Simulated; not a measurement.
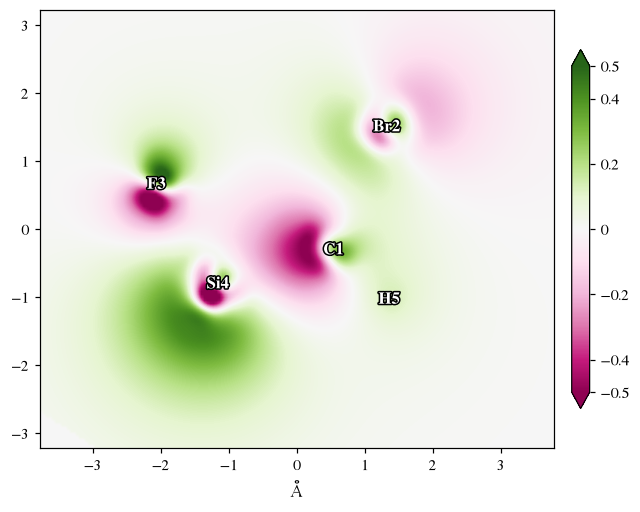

Figure 1: CHBrFSi (SMILES F/[Si-]=C\Br) (charge −1). The HOMO−1 on the molecular plane (values in Å⁻³ᐟ²; the overall sign is arbitrary).

Geometry: B3LYP-D3(BJ)/def2-SVPD.

Theory: isolated molecule in a Gaussian basis; Kohn-Sham density functional theory, functional PBE0.

```json
{"atom": "C", "x (Å)": "-0.2788", "y (Å)": "-0.6283", "z (Å)": "-0.8425"}
{"atom": "Br", "x (Å)": "-2.1811", "y (Å)": "-0.9821", "z (Å)": "-0.4672"}
{"atom": "F", "x (Å)": "0.2933", "y (Å)": "-0.0459", "z (Å)": "1.8035"}
{"atom": "Si", "x (Å)": "1.0233", "y (Å)": "-0.1534", "z (Å)": "0.2501"}
{"atom": "H", "x (Å)": "-0.1095", "y (Å)": "-0.7761", "z (Å)": "-1.9148"}
```

### Where does this orbital lie, and at what energy?

Its weight (Hirshfeld) is mainly on Si4 (about 70 %), C1 (about 15 %), Br2 (about 10 %) and F3 (about 5 %); it is symmetric in the molecular plane (an in-plane orbital: σ, lone-pair or in-plane π type). Its energy is −1.65 eV.

Run time: the run behind this (5 atoms in its input) needed 6 s of wall time on 2 threads of Arm Neoverse V2. The command was `dft run input.yaml --threads 2 --pin off --max-ram 4350MiB --events-out events.jsonl --progress --plain --runs-dir runs`. The host was shared, and the program was a development build.
